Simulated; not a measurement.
# B on Au(111): change of the work function, part 2 of 4

Aim: the work function of Au(111) at several coverages of B (fcc site), and the dipole that each adsorbate carries.

Plane-wave DFT, PBE, built-in PAW.

So far, work function, upper face (eV): step 2 (the clean slab) 5.16.

## 3. The covered slab, k-mesh 4×4×1, coverage 0.111 ML

System of this step: BAu36 (B/Au(111)). The cell holds 37 atoms: 36 Au and 1 B. Cell: a = 8.655 Å, b = 8.655 Å, c = 26.828 Å, α = 90.0°, β = 90.0°, γ = 60.0°. Vacuum lies along c.

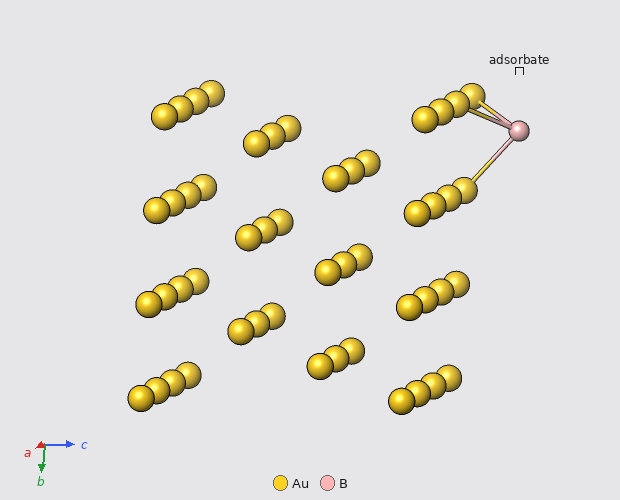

The cell of this step (gold yellow, boron pink). Bonds to atoms that aren't drawn are left out. Some periodic images of atoms are drawn too.

The clean slab as it ended is repeated in the plane and the adsorbate is set on one face; the cell's size fixes the coverage, and the k-mesh shrinks with it to keep the sampling density about even. Adsorbate and upper layers relax, since the dipole depends on the height.

input.yaml reads:

```yaml
crystal:
  lattice:
    - [8.6549870016, 0.0, 0.0]
    - [4.3274935008, 7.4954386128, 0.0]
    - [0.0, 0.0, 26.8284344224]
  atoms:
    - { symbol: Au, position: [0.0, 0.0, 0.3354649719] }
    - { symbol: Au, position: [0.1111111111, 0.1111111111, 0.4232669309] }
    - { symbol: Au, position: [0.2222222222, 0.2222222222, 0.5141035983] }
    - { symbol: Au, position: [0.0, 0.0, 0.6072694796] }
    - { symbol: Au, position: [0.0, 0.3333333333, 0.3354649719] }
    - { symbol: Au, position: [0.1111111111, 0.4444444444, 0.4232669309] }
    - { symbol: Au, position: [0.2222222222, 0.5555555556, 0.5141035983] }
    - { symbol: Au, position: [0.0, 0.3333333333, 0.6072694796] }
    - { symbol: Au, position: [0.0, 0.6666666667, 0.3354649719] }
    - { symbol: Au, position: [0.1111111111, 0.7777777778, 0.4232669309] }
    - { symbol: Au, position: [0.2222222222, 0.8888888889, 0.5141035983] }
    - { symbol: Au, position: [0.0, 0.6666666667, 0.6072694796] }
    - { symbol: Au, position: [0.3333333333, 0.0, 0.3354649719] }
    - { symbol: Au, position: [0.4444444444, 0.1111111111, 0.4232669309] }
    - { symbol: Au, position: [0.5555555556, 0.2222222222, 0.5141035983] }
    - { symbol: Au, position: [0.3333333333, 0.0, 0.6072694796] }
    - { symbol: Au, position: [0.3333333333, 0.3333333333, 0.3354649719] }
    - { symbol: Au, position: [0.4444444444, 0.4444444444, 0.4232669309] }
    - { symbol: Au, position: [0.5555555556, 0.5555555556, 0.5141035983] }
    - { symbol: Au, position: [0.3333333333, 0.3333333333, 0.6072694796] }
    - { symbol: Au, position: [0.3333333333, 0.6666666667, 0.3354649719] }
    - { symbol: Au, position: [0.4444444444, 0.7777777778, 0.4232669309] }
    - { symbol: Au, position: [0.5555555556, 0.8888888889, 0.5141035983] }
    - { symbol: Au, position: [0.3333333333, 0.6666666667, 0.6072694796] }
    - { symbol: Au, position: [0.6666666667, 0.0, 0.3354649719] }
    - { symbol: Au, position: [0.7777777778, 0.1111111111, 0.4232669309] }
    - { symbol: Au, position: [0.8888888889, 0.2222222222, 0.5141035983] }
    - { symbol: Au, position: [0.6666666667, 0.0, 0.6072694796] }
    - { symbol: Au, position: [0.6666666667, 0.3333333333, 0.3354649719] }
    - { symbol: Au, position: [0.7777777778, 0.4444444444, 0.4232669309] }
    - { symbol: Au, position: [0.8888888889, 0.5555555556, 0.5141035983] }
    - { symbol: Au, position: [0.6666666667, 0.3333333333, 0.6072694796] }
    - { symbol: Au, position: [0.6666666667, 0.6666666667, 0.3354649719] }
    - { symbol: Au, position: [0.7777777778, 0.7777777778, 0.4232669309] }
    - { symbol: Au, position: [0.8888888889, 0.8888888889, 0.5141035983] }
    - { symbol: Au, position: [0.6666666667, 0.6666666667, 0.6072694796] }
    - { symbol: B, position: [0.1111111111, 0.1111111111, 0.6645350281] }
kpoints:
  mp_grid: { grid: [4, 4, 1] }
hamiltonian:
  xc: pbe
scf:
  occupations: { method: fermi_dirac, width: 0.1 }
  convergence: { dr2_threshold: 1.0e-08 }
efield:
  axis: 3
  dipole_correction: true
  ramp_position: 0.97
  ramp_width: 0.06
relax:
  f_tol: 0.02
  max_steps: 60
  constraints:
    - { sites: [0, 1, 4, 5, 8, 9, 12, 13, 16, 17, 20, 21, 24, 25, 28, 29, 32, 33] }
output:
  write_potential: true
  write_density: true
  volumetric_format: npy
```

On the command line:

```
dft run input.yaml --threads 4 --pin off --max-ram 16384MiB --backend cpu --events-out ev --progress --plain --runs-dir out
```

Numbers of over 12 decimals in the logs are rounded to 6 here.

Log:

```text
[...]
Crystal: 37 atoms, lattice volume = 1740.439 Å³
Basis set: ecut = 420 eV, 34043 PW (Γ), exchange–correlation on 120×120×360 points (8 copies of the dense FFT grid, shifted against one another)
Bands: 413, of which v1, the nominal top of the filled ones, is band 344 counted from 1 (343 counted from 0)
Symmetry: 6 space group operations
[...]
k-points: 4 of 16 (time reversal used)
[...]
SCF iter   1: F=—  HF=-473523.608638 eV  |F-HF|=—  |Δ(HF+E_count)|=         —  Δρ=3.20e-3  dr2=2.73e0  ethr=1.77e-3  p=-0.071 e·Å  D=-7.42e-3 V/Å  ΔV_dip=0.20 eV  dr2_dipole=6.08e-2  V_vac-E_F(+/−)=4.89/4.69 eV  ⟨swp⟩=6.8  Hψ=6581  notcnv=0  defer=164
[...]
SCF iter  10: F=-473523.507505 eV  HF=-473523.507505 eV  |F-HF|=2.50e-8  |Δ(HF+E_count)|=   1.62e-7  Δρ=2.87e-7  dr2=1.91e-9  ethr=1.46e-12  p=-0.038 e·Å  D=-3.98e-3 V/Å  ΔV_dip=0.11 eV  dr2_dipole=1.41e-11  V_vac-E_F(+/−)=5.27/5.16 eV  ⟨swp⟩=9.8  Hψ=10554  notcnv=0
SCF 1 converged in 10 iterations: F = -473523.507505 eV  dr2 = 1.91e-9
[...]
relax step   1: F+E_penalty+E_count = -473523.50750461 eV  Δ(F+E_penalty+E_count) = +0.000e0 eV  max|allowed force component| = 2.152e0 eV/Å  Δτ_max = 0.0000 Å  (10 SCF iters, accepted)
[...]
SCF iter  10: F=-473523.963332 eV  HF=-473523.963332 eV  |F-HF|=2.42e-8  |Δ(HF+E_count)|=   2.98e-8  Δρ=2.05e-7  dr2=1.19e-9  ethr=1.46e-12  p=-0.025 e·Å  D=-2.60e-3 V/Å  ΔV_dip=0.07 eV  dr2_dipole=1.13e-10  V_vac-E_F(+/−)=5.24/5.17 eV  ⟨swp⟩=9.0  Hψ=10378  notcnv=0
SCF 2 converged in 10 iterations: F = -473523.963332 eV  dr2 = 1.19e-9
[...]
relax step   2: F+E_penalty+E_count = -473523.96333175 eV  Δ(F+E_penalty+E_count) = -4.558e-1 eV  max|allowed force component| = 1.549e0 eV/Å  Δτ_max = 0.1947 Å  (10 SCF iters, accepted)
SCF iter   1: F=—  HF=-473524.158399 eV  |F-HF|=—  |Δ(HF+E_count)|=         —  Δρ=3.58e-3  dr2=2.79e-1  ethr=2.40e-4  p=-0.025 e·Å  D=-2.60e-3 V/Å  ΔV_dip=0.07 eV  dr2_dipole=4.55e-3  V_vac-E_F(+/−)=5.24/5.17 eV  ⟨swp⟩=6.0  Hψ=5272  notcnv=0  defer=164
[...]
SCF iter   9: F=-473524.088138 eV  HF=-473524.088138 eV  |F-HF|=4.15e-8  |Δ(HF+E_count)|=   1.31e-7  Δρ=4.37e-7  dr2=4.47e-9  ethr=1.46e-12  p=-0.006 e·Å  D=-6.22e-4 V/Å  ΔV_dip=0.02 eV  dr2_dipole=4.08e-10  V_vac-E_F(+/−)=5.19/5.17 eV  ⟨swp⟩=9.8  Hψ=11110  notcnv=0
SCF 3 converged in 9 iterations: F = -473524.088138 eV  dr2 = 4.47e-9
relax step   3: F+E_penalty+E_count = -473524.08813786 eV  Δ(F+E_penalty+E_count) = -1.248e-1 eV  max|allowed force component| = 9.993e-1 eV/Å  Δτ_max = 0.1948 Å  (9 SCF iters, accepted)
[...]
relax step   4: F+E_penalty+E_count = -473524.17401303 eV  Δ(F+E_penalty+E_count) = -8.588e-2 eV  max|allowed force component| = 2.891e-1 eV/Å  Δτ_max = 0.1836 Å  (9 SCF iters, accepted)
[...]
relax step   5: F+E_penalty+E_count = -473524.18608099 eV  Δ(F+E_penalty+E_count) = -1.207e-2 eV  max|allowed force component| = 6.085e-2 eV/Å  Δτ_max = 0.1269 Å  (9 SCF iters, accepted)
SCF iter   1: F=—  HF=-473524.188674 eV  |F-HF|=—  |Δ(HF+E_count)|=         —  Δρ=5.01e-4  dr2=4.82e-3  ethr=7.19e-6  p=-0.008 e·Å  D=-7.98e-4 V/Å  ΔV_dip=0.02 eV  dr2_dipole=3.33e-6  V_vac-E_F(+/−)=5.19/5.17 eV  ⟨swp⟩=6.0  Hψ=6049  notcnv=0  defer=23
[...]
SCF iter   7: F=-473524.187668 eV  HF=-473524.187668 eV  |F-HF|=5.23e-8  |Δ(HF+E_count)|=   2.55e-7  Δρ=5.85e-7  dr2=9.26e-9  ethr=1.46e-12  p=-0.007 e·Å  D=-7.40e-4 V/Å  ΔV_dip=0.02 eV  dr2_dipole=1.42e-10  V_vac-E_F(+/−)=5.19/5.17 eV  ⟨swp⟩=10.5  Hψ=11289  notcnv=0
SCF 6 converged in 7 iterations: F = -473524.187668 eV  dr2 = 9.26e-9
relax step   6: F+E_penalty+E_count = -473524.18766821 eV  Δ(F+E_penalty+E_count) = -1.587e-3 eV  max|allowed force component| = 5.473e-3 eV/Å  Δτ_max = 0.0210 Å  (7 SCF iters, accepted)
NSCF: frozen V_eff on 4 k-points
[...]
SCF converged after 7 iterations
Free energy (F): -473524.187668 eV
[...]
Internal energy: -473523.619675 eV  (E = F + TS)
E sigma→0 (E₀):  -473523.903672 eV
Entropy (-TS):   -0.567993 eV (-15.351 meV/atom)
Fermi energy:    3.962732 eV
Dipole field:    D = -0.000735 V/Å  (p = -0.007065 e·Å, saw-weighted, corrected)
Work function:   Φ+ = 5.1852 eV   Φ− = 5.1655 eV
[...]
--- Forces (eV/Å), atoms counted from 1 ---
  atom   1  Au    -0.00204788    -0.00118234    -0.52460793
  atom   2  Au    -0.00000000     0.00000000     0.48342569
  atom   3  Au     0.00458167     0.00264523     0.00120853
  atom   4  Au     0.00473978     0.00273652     0.00545782
  atom   5  Au     0.00000000     0.00236469    -0.52460793
  atom   6  Au     0.00824272    -0.00751887     0.50159679
  atom   7  Au     0.00184379    -0.00106451    -0.00125152
  atom   8  Au     0.00000000    -0.00547303     0.00545782
  atom   9  Au    -0.01316594     0.00760136    -0.48703016
  atom  10  Au     0.01063289    -0.00337897     0.50159679
  atom  11  Au    -0.00000000    -0.00529045     0.00120853
  atom  12  Au     0.00267716    -0.00154566     0.00073177
  atom  13  Au     0.00204788    -0.00118234    -0.52460793
  atom  14  Au    -0.00239017     0.01089784     0.50159679
  atom  15  Au     0.00000000     0.00212903    -0.00125152
  atom  16  Au    -0.00473978     0.00273652     0.00545782
  atom  17  Au    -0.00020095    -0.00011602    -0.49659442
  atom  18  Au    -0.00000000     0.00000000     0.47481548
  atom  19  Au    -0.00184379    -0.00106451    -0.00125152
  atom  20  Au    -0.00274728    -0.00158614     0.00182174
  atom  21  Au     0.00000000     0.00023204    -0.49659442
  atom  22  Au    -0.01063289    -0.00337897     0.50159679
  atom  23  Au    -0.00211516     0.00122119    -0.00054925
  atom  24  Au    -0.00000000     0.00317228     0.00182174
  atom  25  Au     0.00000000    -0.01520272    -0.48703016
  atom  26  Au     0.00239017     0.01089784     0.50159679
  atom  27  Au    -0.00458167     0.00264523     0.00120853
  atom  28  Au     0.00000000     0.00309132     0.00073177
  atom  29  Au     0.00020095    -0.00011602    -0.49659442
  atom  30  Au    -0.00824272    -0.00751887     0.50159679
  atom  31  Au    -0.00000000    -0.00244238    -0.00054925
  atom  32  Au     0.00274728    -0.00158614     0.00182174
  atom  33  Au     0.01316594     0.00760136    -0.48703016
  atom  34  Au    -0.00000000    -0.00000000     0.53962132
  atom  35  Au     0.00211516     0.00122119    -0.00054925
  atom  36  Au    -0.00267716    -0.00154566     0.00073177
  atom  37  B     -0.00000000     0.00000000    -0.00501171
  max |Σ_I F_I| component: 8.71e-6 eV/Å
--- Band table (eV) ---
  k-point 0: bands = [... 340 lower, 2.8888, 2.9238, 2.9238, 3.1679, 3.1679, 3.2138, 3.6924, 4.7621, ... 65 higher]
  k-point 1: bands = [... 340 lower, 2.8636, 2.9442, 3.0456, 3.7107, 3.8847, 3.9777, 4.2480, 4.4207, ... 65 higher]
  k-point 2: bands = [... 340 lower, 3.9117, 3.9493, 3.9694, 4.1564, 4.2138, 4.2288, 4.4236, 4.6562, ... 65 higher]
  k-point 3: bands = [... 340 lower, 3.7769, 3.9459, 3.9708, 4.0094, 4.1497, 4.2564, 4.3940, 4.5073, ... 65 higher]
--- Relaxed structure (6 steps of the walk, 6 accepted, 0 SCFs on fresh bases) ---
  F+E_penalty+E_count = -473524.18766821 eV   max|allowed force component| = 5.473e-3 eV/Å
  atoms:
    - { symbol: Au, position: [1.111111328069972e-11, 1.1111113280699722e-11, 0.335465] }
    - { symbol: Au, position: [0.111111, 0.111111, 0.423267] }
    - { symbol: Au, position: [0.221070, 0.221070, 0.515055] }
    - { symbol: Au, position: [-0.00982835, -0.00982835, 0.613929] }
    - { symbol: Au, position: [1.1111084274872951e-11, 0.333333, 0.335465] }
    - { symbol: Au, position: [0.111111, 0.444444, 0.423267] }
    - { symbol: Au, position: [0.221384, 0.555975, 0.513791] }
    - { symbol: Au, position: [-0.00982835, 0.352990, 0.613929] }
    - { symbol: Au, position: [-2.2222224060897133e-11, 0.666667, 0.335465] }
    - { symbol: Au, position: [0.111111, 0.777778, 0.423267] }
    - { symbol: Au, position: [0.221070, 0.891194, 0.515055] }
    - { symbol: Au, position: [-0.000727053, 0.667030, 0.606949] }
    - { symbol: Au, position: [0.333333, 1.1111113280699722e-11, 0.335465] }
    - { symbol: Au, position: [0.444444, 0.111111, 0.423267] }
    - { symbol: Au, position: [0.555975, 0.221384, 0.513791] }
    - { symbol: Au, position: [0.352990, -0.00982835, 0.613929] }
    - { symbol: Au, position: [0.333333, 0.333333, 0.335465] }
    - { symbol: Au, position: [0.444444, 0.444444, 0.423267] }
    - { symbol: Au, position: [0.555975, 0.555975, 0.513791] }
    - { symbol: Au, position: [0.334282, 0.334282, 0.606342] }
    - { symbol: Au, position: [0.333333, 0.666667, 0.335465] }
    - { symbol: Au, position: [0.444444, 0.777778, 0.423267] }
    - { symbol: Au, position: [0.553559, 0.889887, 0.514539] }
    - { symbol: Au, position: [0.334282, 0.664769, 0.606342] }
    - { symbol: Au, position: [0.666667, -2.2222204306928902e-11, 0.335465] }
    - { symbol: Au, position: [0.777778, 0.111111, 0.423267] }
    - { symbol: Au, position: [0.891194, 0.221070, 0.515055] }
    - { symbol: Au, position: [0.667030, -0.000727053, 0.606949] }
    - { symbol: Au, position: [0.666667, 0.333333, 0.335465] }
    - { symbol: Au, position: [0.777778, 0.444444, 0.423267] }
    - { symbol: Au, position: [0.889887, 0.553559, 0.514539] }
    - { symbol: Au, position: [0.664769, 0.334282, 0.606342] }
    - { symbol: Au, position: [0.666667, 0.666667, 0.335465] }
    - { symbol: Au, position: [0.777778, 0.777778, 0.423267] }
    - { symbol: Au, position: [0.889887, 0.889887, 0.514539] }
    - { symbol: Au, position: [0.667030, 0.667030, 0.606949] }
    - { symbol: B, position: [0.111111, 0.111111, 0.647119] }
```

Run time: 15 min. Hardware: 4 threads of Arm Neoverse V2, shared host; peak memory 12 GiB.

Step by step:

| step | energy less that of the first step (eV) | largest force component (eV/Å) |
| --- | --- | --- |
| 1 | 0.0000 | 2.1522 |
| 2 | -0.4558 | 1.5490 |
| 3 | -0.5806 | 0.9993 |
| 4 | -0.6665 | 0.2891 |
| 5 | -0.6786 | 0.0608 |
| 6 | -0.6802 | 0.0055 |

The run keeps the 6 symmetry operations that it works with, so distortions that break them were not tested.

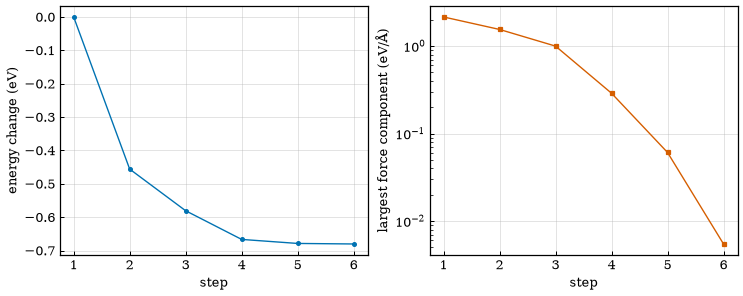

Energy and largest force along the relaxation.

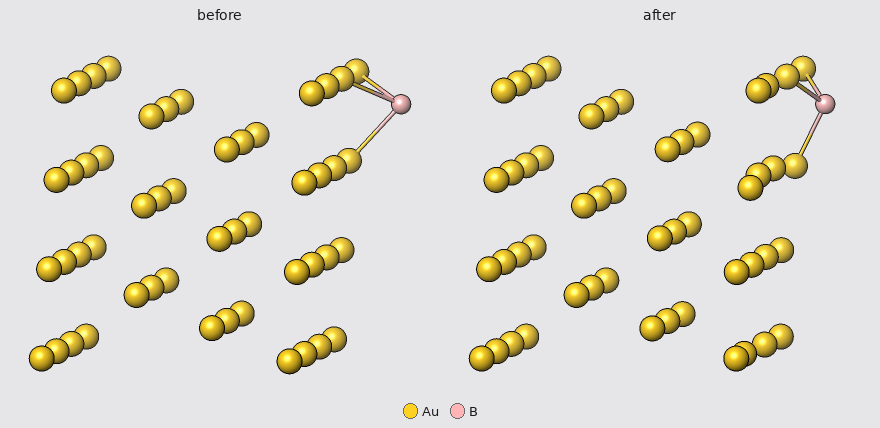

The structure before and after the relaxation, drawn at the same scale. Bonds to atoms that aren't drawn are left out.

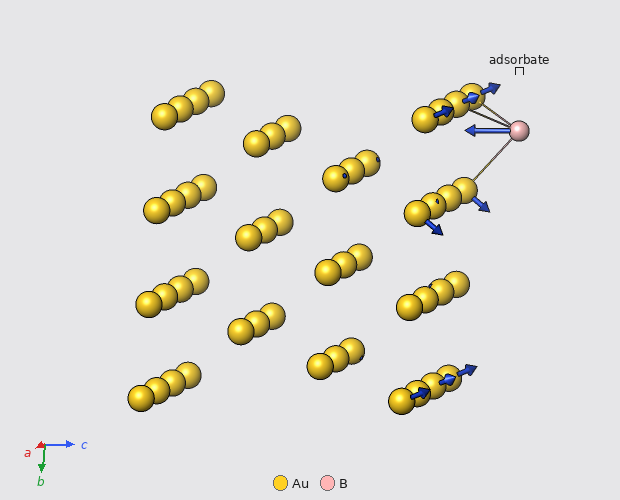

Displacements in the relaxation, exaggerated; the longest in the cell stands for 0.47 Å. Bonds to atoms that aren't drawn are left out. Some periodic images of atoms are drawn too.

The atoms that moved most (Å):

| atom | dx | dy | dz | length |
| --- | --- | --- | --- | --- |
| B37 | 0.000 | 0.000 | -0.467 | 0.467 |
| Au8 | 0.000 | 0.147 | 0.179 | 0.232 |
| Au4 | -0.128 | -0.074 | 0.179 | 0.232 |
| Au16 | 0.128 | -0.074 | 0.179 | 0.232 |
| Au11 | 0.000 | 0.017 | 0.026 | 0.031 |
| Au3 | -0.015 | -0.009 | 0.026 | 0.031 |
| Au27 | 0.015 | -0.009 | 0.026 | 0.031 |
| Au32 | -0.012 | 0.007 | -0.025 | 0.029 |

The relaxed structure:

```cif
data_structure
_symmetry_space_group_name_H-M 'P 1'
_symmetry_Int_Tables_number 1
_cell_length_a 8.6550
_cell_length_b 8.6550
_cell_length_c 26.8284
_cell_angle_alpha 90.000
_cell_angle_beta 90.000
_cell_angle_gamma 60.000
_cell_volume 1740.44
loop_
_atom_site_label
_atom_site_type_symbol
_atom_site_fract_x
_atom_site_fract_y
_atom_site_fract_z
_atom_site_occupancy
Au1 Au 0.00000 0.00000 0.33546 1
Au2 Au 0.11111 0.11111 0.42327 1
Au3 Au 0.22107 0.22107 0.51505 1
Au4 Au 0.99017 0.99017 0.61393 1
Au5 Au 0.00000 0.33333 0.33546 1
Au6 Au 0.11111 0.44444 0.42327 1
Au7 Au 0.22138 0.55597 0.51379 1
Au8 Au 0.99017 0.35299 0.61393 1
Au9 Au 0.00000 0.66667 0.33546 1
Au10 Au 0.11111 0.77778 0.42327 1
Au11 Au 0.22107 0.89119 0.51505 1
Au12 Au 0.99927 0.66703 0.60695 1
Au13 Au 0.33333 0.00000 0.33546 1
Au14 Au 0.44444 0.11111 0.42327 1
Au15 Au 0.55597 0.22138 0.51379 1
Au16 Au 0.35299 0.99017 0.61393 1
Au17 Au 0.33333 0.33333 0.33546 1
Au18 Au 0.44444 0.44444 0.42327 1
Au19 Au 0.55597 0.55597 0.51379 1
Au20 Au 0.33428 0.33428 0.60634 1
Au21 Au 0.33333 0.66667 0.33546 1
Au22 Au 0.44444 0.77778 0.42327 1
Au23 Au 0.55356 0.88989 0.51454 1
Au24 Au 0.33428 0.66477 0.60634 1
Au25 Au 0.66667 0.00000 0.33546 1
Au26 Au 0.77778 0.11111 0.42327 1
Au27 Au 0.89119 0.22107 0.51505 1
Au28 Au 0.66703 0.99927 0.60695 1
Au29 Au 0.66667 0.33333 0.33546 1
Au30 Au 0.77778 0.44444 0.42327 1
Au31 Au 0.88989 0.55356 0.51454 1
Au32 Au 0.66477 0.33428 0.60634 1
Au33 Au 0.66667 0.66667 0.33546 1
Au34 Au 0.77778 0.77778 0.42327 1
Au35 Au 0.88989 0.88989 0.51454 1
Au36 Au 0.66703 0.66703 0.60695 1
B37 B 0.11111 0.11111 0.64712 1
```

This step gave:

| Item | Value |
| --- | --- |
| energy at zero smearing | -473523.9037 eV |
| work function, upper face | 5.185 eV |
| dipole along the normal | -0.007065 e·Å |

Running mean over 2.356 Å of the planar mean; the ramp of the sawtooth is left out. Electron's electrostatic potential energy less the Fermi level against z:

| z (Å) | electron's electrostatic potential energy less the Fermi level (eV) |
| --- | --- |
| 4 | 5.17 |
| 5 | 5.16 |
| 6 | 5.10 |
| 7 | 4.11 |
| 8 | -3.40 |
| 9 | -8.24 |
| 10 | -8.61 |
| 11 | -8.70 |
| 12 | -8.19 |
| 13 | -7.99 |
| 14 | -8.38 |
| 15 | -7.00 |
| 16 | -8.28 |
| 17 | -6.70 |
| 18 | 1.77 |
| 19 | 4.91 |
| 20 | 5.17 |
| 21 | 5.18 |
| 22 | 5.19 |
| 23 | 5.19 |

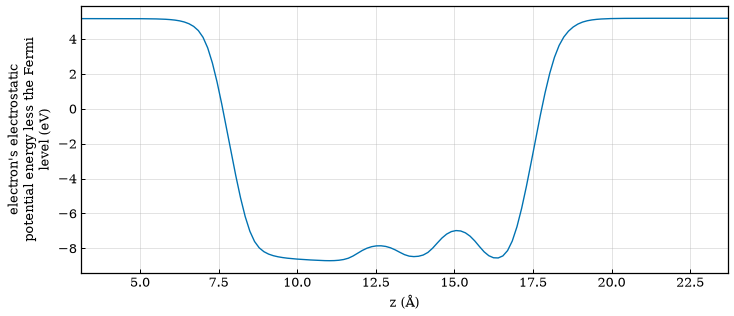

Electron's electrostatic potential energy less the Fermi level against z.

The relaxation took 6 steps and lowered the energy by 0.68 eV; the largest force on the free atoms ends at 0.0055 eV/Å.

The covered face has 5.19 eV, +0.02 eV against the clean one; the bare back face has moved by +0.08 eV, a measure of how thin the slab is.

[end of part 2 of 4]

[Logs are printed without paths, hosts, clocks, repeated set-up lines and the standing remarks that a program may print on its own settings, such as how far it seeks lower states.]

[Hosts, paths, dates, database ids (printed as entryN), source tags and the programs' standing remarks are cut or masked in the printed files.]

[Maps of the electrostatic potential energy from the program leave out the sawtooth potential of an applied field or a dipole correction, so their vacuum need not be flat; planar profiles and work functions include it.]
